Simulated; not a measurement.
C₂H₉NSSi₂: several calculations on one system

Part 1: Relaxation

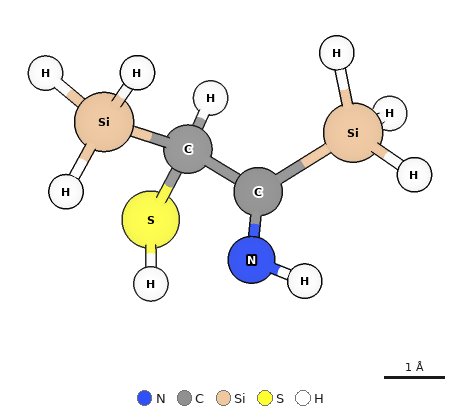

C₂H₉NSSi₂, before the relaxation. Style: ball-and-stick. Shown at a tilt.

The run was meant to prepare an end point of a later path (hydrogen shift) calculation, from a guessed geometry; whether the relaxed structure still is that end point isn't judged here.

These are results of RKS B3LYP-D4/STO-3G, not measurements.

Input file:
```yaml
crystal:
  periodic: [false, false, false]
  atoms:
    - { symbol: "N", position_ang: [-0.8062, 1.5086, -0.4992] }
    - { symbol: C, position_ang: [-0.443, 0.5766, 0.2432] }
    - { symbol: Si, position_ang: [0.0277, 0.8797, 2.0416] }
    - { symbol: C, position_ang: [-0.2281, -0.829, -0.2897] }
    - { symbol: Si, position_ang: [1.1191, -1.0946, -1.487] }
    - { symbol: S, position_ang: [-1.864, -1.2958, -1.1183] }
    - { symbol: H, position_ang: [-0.8629, 2.4532, -0.0046] }
    - { symbol: H, position_ang: [-0.8108, 0.1742, 2.9754] }
    - { symbol: H, position_ang: [0.0092, 2.3498, 2.4052] }
    - { symbol: H, position_ang: [1.4473, 0.3935, 2.3125] }
    - { symbol: H, position_ang: [-0.1865, -1.5372, 0.5691] }
    - { symbol: H, position_ang: [1.3056, -2.5197, -1.7848] }
    - { symbol: H, position_ang: [2.3311, -0.6274, -0.8278] }
    - { symbol: H, position_ang: [0.9427, -0.313, -2.7197] }
    - { symbol: H, position_ang: [-2.0033, -0.1696, -1.7867] }
basis:
  gaussian: { orbitals: STO-3G }
hamiltonian:
  xc: b3lyp
  dispersion: d4
relax:
  f_tol: 0.02
  max_steps: 50
```

Command:
```bash
dft run input.yaml --threads 1 --pin off --max-ram 2048MiB --backend cpu --events-out ev --progress --plain --runs-dir out
```

Question: Where does the relaxation end?

Answer: The energy falls by 0.770 eV in 40 accepted moves (45 points after the start). Largest force component: 4.6 eV/Å at the start, 0.013 eV/Å at the end. The line search rejected the trial steps at points 11, 29, 30, 33, 35 of the run, counted from 0. The forces were under the threshold at step 19 (counted from 0), but the run went on from there. The largest move after the best rigid fit is that of H8, 1.16 Å. Largest moves by element: H 1.16 Å, S 0.56 Å, N 0.48 Å, Si 0.39 Å, C 0.32 Å. Near-neighbour distances that change, for instance: C4–Si5 1.822 → 1.904 Å, Si3–H10 1.525 → 1.446 Å, N1–C2 1.246 → 1.320 Å, Si3–H9 1.515 → 1.445 Å. Bond angles that change, for instance: C2–C4–Si5 118.0° → 110.0°, C2–C4–S6 105.1° → 112.5°, S6–C4–H11 102.3° → 109.0°. Among other motions, groups turn about C2–C4 by about 35°, C4–S6 by about 30°, C2–Si3 by about 30°. Cost: 4.9 min on 1 thread of Intel(R) Xeon(R) Processor @ 2.70GHz, on a shared host, peak memory 0.17 GiB.

Final geometry:

```xyz
15

N    -1.2829    1.4746   -0.4624
C    -0.5861    0.5796    0.2119
Si    0.3516    0.8983    1.8280
C    -0.5313   -0.8534   -0.3867
Si    1.1951   -1.1903   -1.1156
S    -1.8393   -1.1386   -1.6525
H    -1.2233    2.4127    0.0589
H     0.2360   -0.2457    2.7024
H    -0.2217    2.0664    2.4565
H     1.7477    1.1484    1.5485
H    -0.6786   -1.5636    0.4485
H     1.2298   -2.5297   -1.6529
H     2.2078   -1.0758   -0.0898
H     1.4786   -0.2372   -2.1613
H    -2.1054    0.2036   -1.7044
```

After the run, drawn alike:

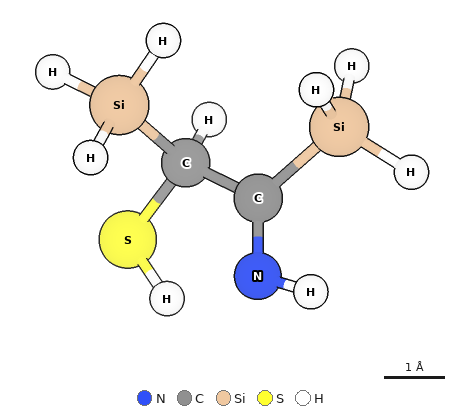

Limits of the set-up: STO-3G is a minimal basis, so the numbers are rough.

Part 2: Relaxation

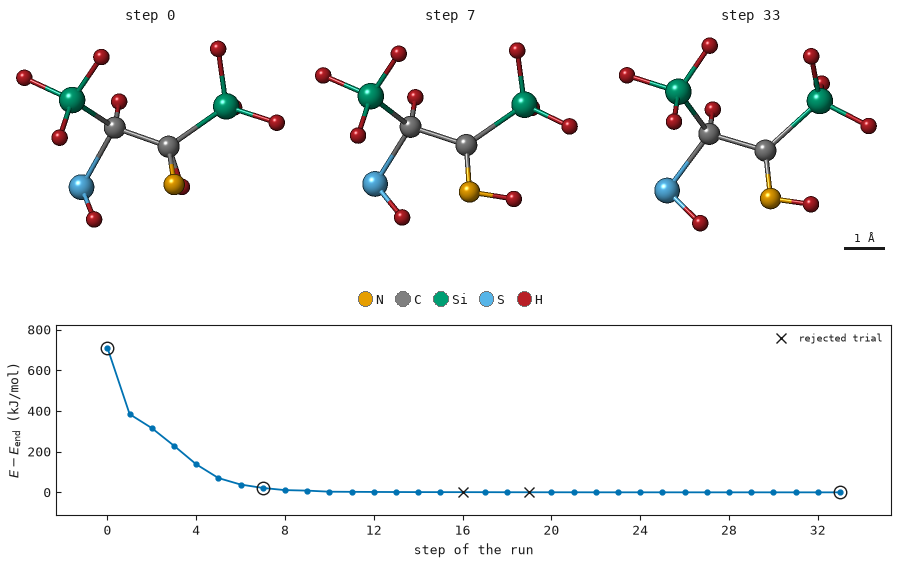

Frames of a relaxation of C2H9NSSi2, marked on the history of the run. A ball-and-stick model, seen at a tilt.

The run was meant to prepare an end point of a later path (hydrogen shift) calculation, from a guessed geometry; whether the relaxed structure still is that end point isn't judged here.

Theory: RKS B3LYP-D4/STO-3G. Settings: no spin polarisation; force threshold 0.02 eV/Å; at most 50 steps.

**Describe the path.**

The largest move after the best rigid fit is that of an H atom, 1.09 Å. By element the largest moves are H 1.09 Å, N 0.62 Å, S 0.41 Å, Si 0.29 Å, C 0.29 Å. Near-neighbour distances that change, for instance: C–H 1.090 → 1.945 Å, H–N 0.924 → 1.075 Å, C–Si 1.822 → 1.905 Å, H–Si 1.525 → 1.445 Å. Bonds break, among them: C–H (1.09 → 1.94 Å). Among the angles between lasting bonds that change: C–N–H 58.1° → 108.2°, C–C–Si 118.0° → 110.1°, C–C–S 105.1° → 112.3°. Among other motions, groups turn about C–N by about 75°, C–C by about 25°, C–S by about 25°. The energy falls by 710.2 kJ/mol in 31 accepted moves (33 points after the start). The largest force component goes from 16 to 0.0094 eV/Å. The line search rejected the trial steps at points 16, 19 of the run, counted from 0. The forces were under the threshold at step 24 (counted from 0), but the run went on from there. Cost: 3.4 min on 1 thread of Intel(R) Xeon(R) Processor @ 2.70GHz, on a shared host, peak memory 0.17 GiB. From step 0 to 7: an H atom moves most (1.15 Å), energy −688.6 kJ/mol. From step 7 to 33: H atoms move most (0.73 Å), energy −21.6 kJ/mol.

Limits of the set-up: STO-3G is a minimal basis, so the numbers are rough.

Part 3: Path

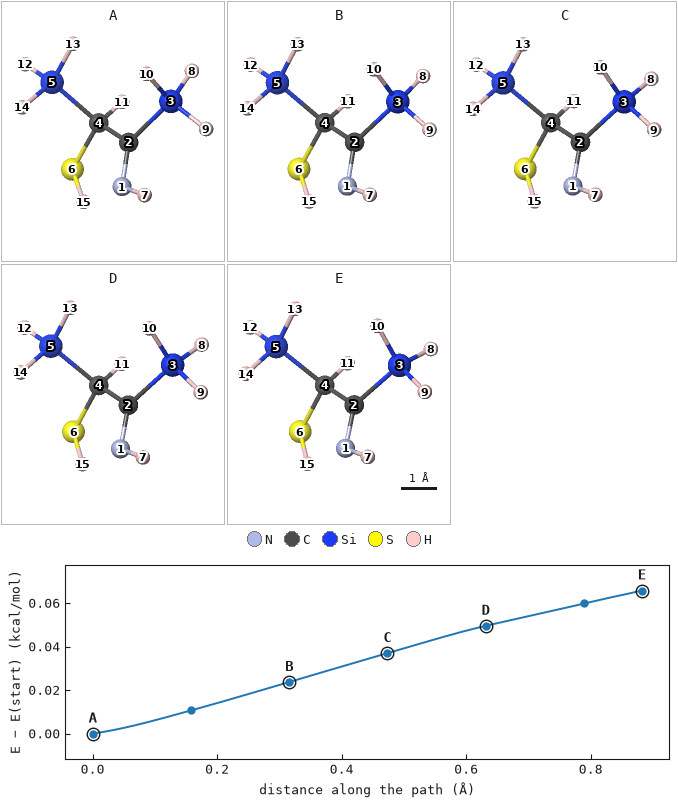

A search for the minimum-energy path of C$_{2}$H$_{9}$NSSi$_{2}$ by the nudged elastic band. Images are numbered from 0 (start) to 6 (end). Frames A to E are images 0, 2, 3, 4, 6. Style: ball-and-stick. Shown at a tilt.

The calculation used RKS B3LYP-D4/STO-3G. Set-up: 5 movable images; climbing image; force threshold 0.05 eV/Å; iteration limit 58; starting path through a guess of the saddle point.

Read off the barrier and say what moves.

No bond forms or breaks between the ends. No barrier shows: the energy is highest at the end, and the end lies 0.07 kcal/mol above the start. The band converged in 17 iterations. The largest component of the band force went from 7.6 to 0.014 eV/Å.

Limits of the set-up: STO-3G is a minimal basis, so the numbers are rough.
